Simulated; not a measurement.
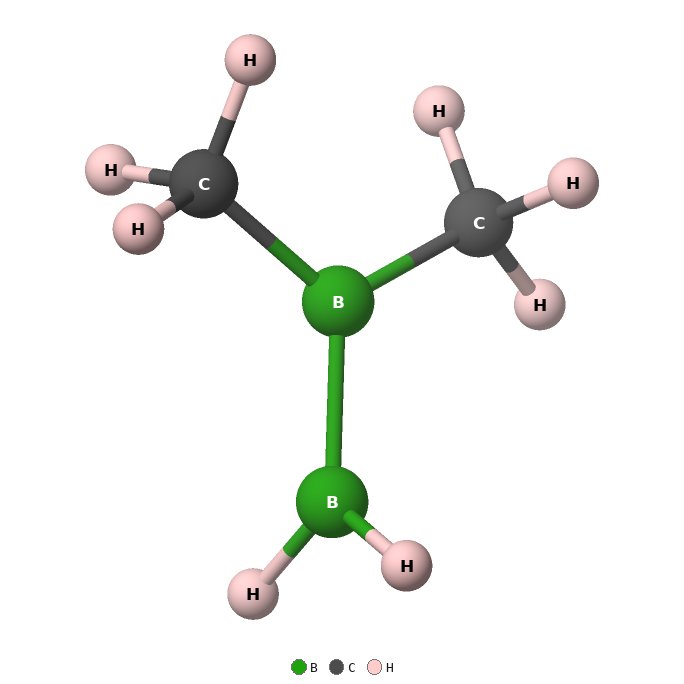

What is the molecular formula?

Answer. C2H8B2, 12 atoms: 2 carbon, 8 hydrogen and 2 boron.

How many bonds of each kind are drawn?

Answer. 6 C–H, 2 C–B, 2 B–H, 1 B–B.

More results for the same structure follow; atom numbers are the same in all pictures, views and colours differ. The computed structure is the end point of a PBE0-D4/def2-TZVP optimisation.

## Electronic properties

Level of theory: RKS PBE0-D4/def2-QZVPP.

Predict the main results.

- HOMO energy (Kohn–Sham orbital): −7.68 eV
- LUMO energy (Kohn–Sham orbital): −1.48 eV
- HOMO–LUMO gap: 6.21 eV
- dispersion correction: −14.8 kJ/mol

## Dipole moment

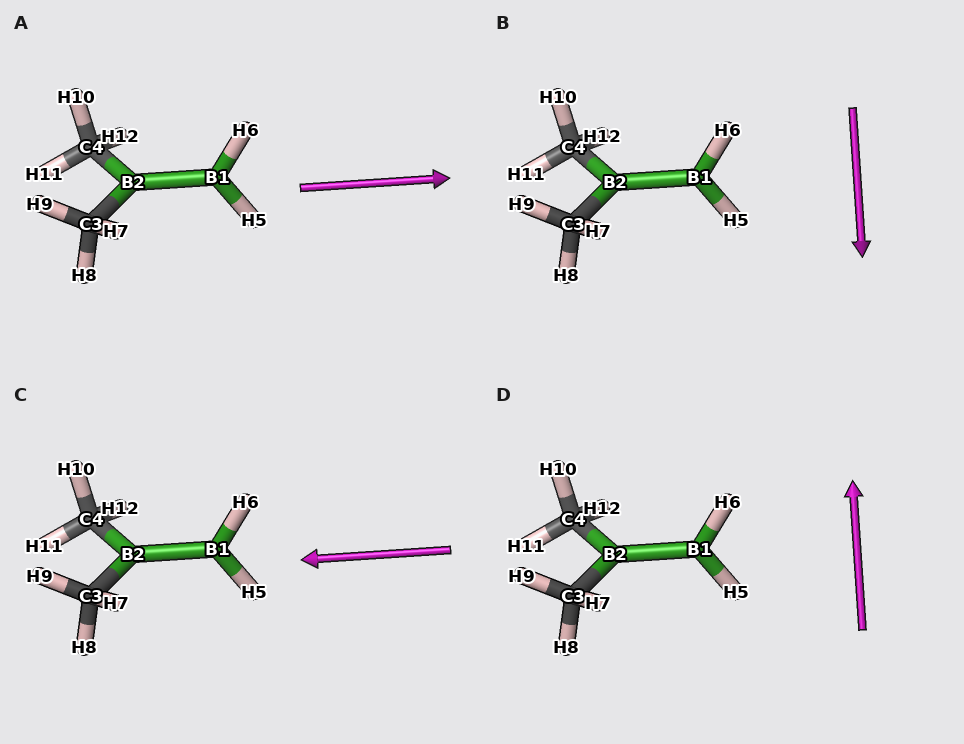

The same molecule four times, each with an arrow. Method: RKS B3LYP-D4/def2-TZVPP.

Which arrow points along the dipole moment, from the negative to the positive end?

Answer. C. The dipole moment is 0.69 D; it points from the side of H5, H6 to the side of H9, H11 (the outermost atoms at the two ends).

## Charges

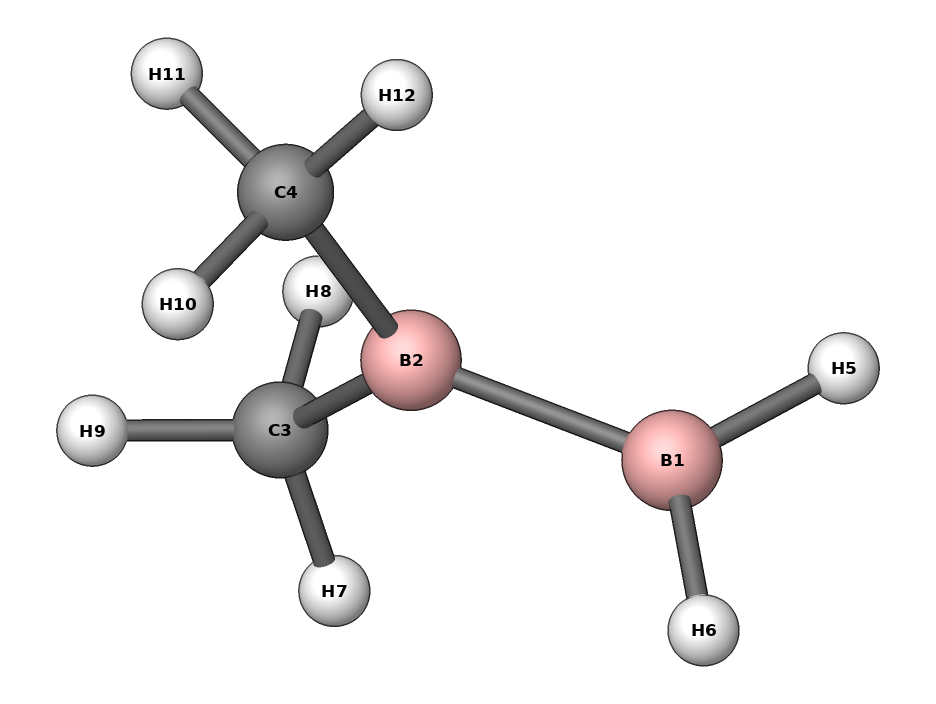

The questions are on Mulliken charges. Level of theory: RKS r2SCAN-D4/def2-TZVPP.

List the Mulliken charges.

| atom | value (e) |
| --- | --- |
| B1 | −0.08 |
| B2 | 0.21 |
| C3 | −0.24 |
| C4 | −0.24 |
| H5 | 0.01 |
| H6 | 0.01 |
| H7 | 0.06 |
| H8 | 0.06 |
| H9 | 0.05 |
| H10 | 0.06 |
| H11 | 0.05 |
| H12 | 0.06 |

Mulliken values depend strongly on the basis set and can even reverse the polarity of a bond.

Wall time of the runs with 12 atoms in the input: B3LYP-D4/def2-TZVPP single point, 4.5 s; r2SCAN-D4/def2-TZVPP single point, 4.8 s; PBE0-D4/def2-QZVPP single point, 8 s; PBE0-D4/def2-TZVP relaxation, 22 s. They ran on 2 threads of Arm Neoverse V2. Launch command: `dft run in.yaml --threads 2 --pin off --events-out ev --progress --plain --max-ram 4352MiB`. The times give a sense of scale, and aren't a controlled comparison. The hosts were shared with other jobs. The program was a development build.
